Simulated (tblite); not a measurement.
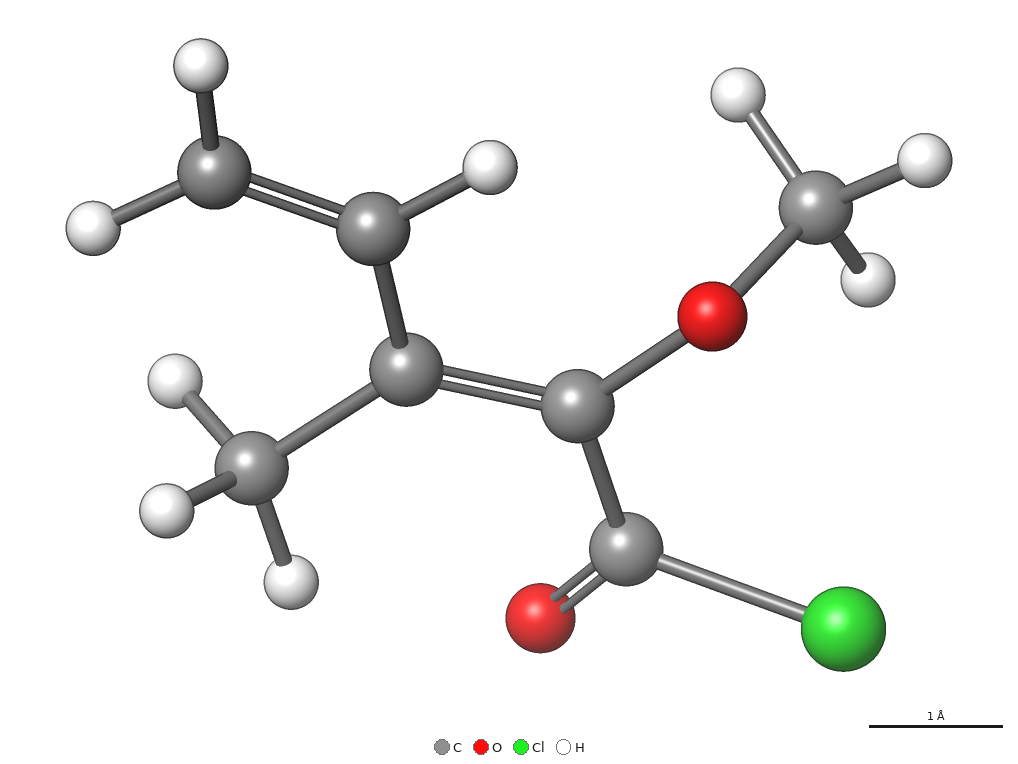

The picture shows a molecular structure as a ball-and-stick model. Double and triple bonds are drawn as two and three sticks.

The computed structure is the end point of a GFN2-xTB optimisation. A GFN2-xTB frequency run at this geometry shows a minimum.

### Give the formula.

C₇H₉ClO₂, 19 atoms: 7 carbon, 9 hydrogen, 1 chlorine and 2 oxygen.

### Give a SMILES string for it.

C=C/C(C)=C(\OC)C(=O)Cl
